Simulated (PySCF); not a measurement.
# Run report: WH4 (charge +1), single-point calculation

- system: WH4, charge +1, multiplicity 3
- method: UKS PBE0, W def2-SVP with ECP60, H def2-SVP; non-relativistic Hamiltonian with a scalar-relativistic core potential; density fitting (PySCF 2.14.0)

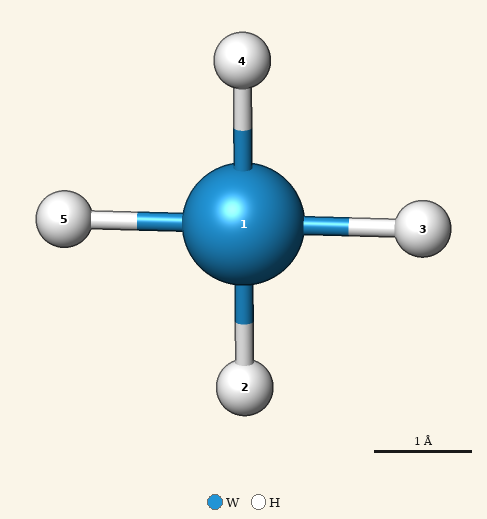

Figure 1. The input geometry (ball-and-stick view, seen at a tilt; atoms are numbered from 1 in the order of the input). Sticks mark near contacts. Bond lengths as drawn: H–W 1.84 to 1.87 Å.

Input:
```python
mol = gto.M(atom='''
W     -0.00000    -0.00000     0.00000
H      1.83842    -0.00188    -0.00000
H      0.00229     1.86528     0.00000
H     -1.83842     0.00188    -0.00000
H     -0.00228    -1.86528     0.00000''',
    basis={'W': 'def2-SVP', 'H': 'def2-SVP'},
    ecp={'W': 'def2-SVP'},
    charge=1, spin=2)
mf = dft.UKS(mol, xc='PBE0')
mf.grids.atom_grid = (50, 194)  # f atoms: at least (60, 302), unpruned
mf = mf.density_fit()  # W def2-universal-JKFIT, H def2-universal-JKFIT
mf.conv_tol = 1e-08; mf.max_cycle = 65
mf.kernel(dm0)
```

The script is an equivalent of the set-up of the self-consistent field. The run itself was carried out by a driver, which started from the orbitals of the step before it where there was one and computed the further properties.

Machine: 2 threads of Arm Neoverse V1, 24 GiB of memory available, shared host.

Run as:
```bash
OMP_NUM_THREADS=2 python <driver script>
```

Log:
```
RuntimeError: Electron number 17 and spin 2 are not consistent
Note mol.spin = 2S = Nalpha - Nbeta, not 2S+1
```

What the run reported:

```tsv
quantity	value
outcome	refused by the program
```

What went wrong:

Some settings of this run were drawn to be unusual or wrong. The program refused the input: “Electron number 17 and spin 2 are not consistent Note mol.spin = 2S = Nalpha - Nbeta, not 2S+1”
